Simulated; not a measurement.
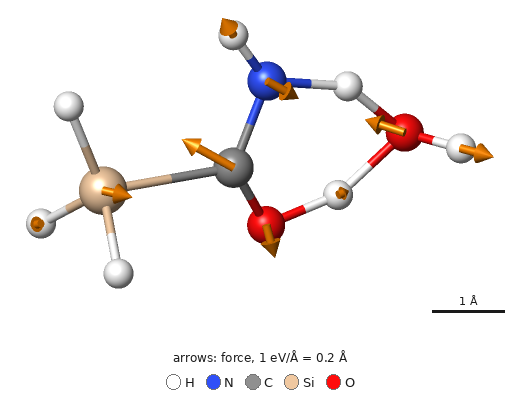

Starting geometry of CH₇NO₂Si with the computed forces as orange arrows. A ball-and-stick model, seen at a tilt.

The calculation used RKS SPW92 (LDA)/pcseg-2.

Input
```yaml
crystal:
  periodic: [false, false, false]
  atoms:
    - {symbol: H, position_ang: [-0.728864, 1.574607, -0.662624]}
    - {symbol: N, position_ang: [-0.716987, 0.767277, 0.357983]}
    - {symbol: C, position_ang: [0.124618, -0.149838, -0.015386]}
    - {symbol: Si, position_ang: [0.342929, -1.707083, 1.193743]}
    - {symbol: O, position_ang: [0.469563, -0.270084, -1.203482]}
    - {symbol: H, position_ang: [0.191185, 0.705622, -1.703134]}
    - {symbol: O, position_ang: [-0.380698, 1.842367, -1.840764]}
    - {symbol: H, position_ang: [-1.064185, 0.747123, 1.272201]}
    - {symbol: H, position_ang: [-0.003246, -2.913287, 0.506659]}
    - {symbol: H, position_ang: [-0.347935, -1.474530, 2.491203]}
    - {symbol: H, position_ang: [1.821770, -1.745732, 1.410787]}
    - {symbol: H, position_ang: [0.201828, 2.558383, -1.886793]}
basis:
  gaussian: {orbitals: pcseg-2}
hamiltonian: {xc: lda}
saddle:
  f_tol: 0.05
  max_steps: 40
  mode_guess:
    - [0.1144, 0.2860, -0.5640]
    - [-0.0049, -0.0589, 0.0988]
    - [-0.0483, 0.0352, 0.0578]
    - [0.0113, -0.0049, -0.0200]
    - [-0.0485, 0.1423, -0.0965]
    - [0.2049, -0.5537, 0.2117]
    - [-0.2046, 0.1966, 0.1779]
    - [0.0159, -0.0931, 0.0957]
    - [0.0036, -0.0098, -0.0013]
    - [0.0042, 0.0103, -0.0214]
    - [0.0073, -0.0063, -0.0005]
    - [-0.0553, 0.0563, 0.0617]
```

Command:
```bash
dft run in.yaml --threads 8 --pin off --events-out ev --progress --plain --max-ram 19148MiB
```

### What follows when this structure is relaxed?

It isn't relaxed: the largest force vector, on C3, is 4.21 eV/Å. The final displacements follow the starting forces only in part (cosine between the two patterns 0.51). The energy falls by 50.1 kJ/mol in 12 geometry steps. The largest force component goes from 2.8 to 0.0015 eV/Å. The atom that moves furthest after the best rigid fit is O5 (0.13 Å). Largest moves by element: O 0.13 Å, C 0.12 Å, H 0.09 Å, Si 0.07 Å, N 0.03 Å. Some distances before and after: C3–Si4 1.984 → 1.893 Å, H1–O7 1.257 → 1.178 Å, Si4–H9 1.431 → 1.491 Å, O5–H6 1.131 → 1.186 Å. Bond angles that change, for instance: N2–C3–Si4 116.8° → 124.0°, C3–Si4–H11 102.6° → 108.8°, H9–Si4–H10 116.0° → 110.3°.

Time and hardware: the run behind this (12 atoms in its input) took 47 s (wall time) on 8 threads of Intel Xeon 6975P-C. The host was shared, and the program was a development build.
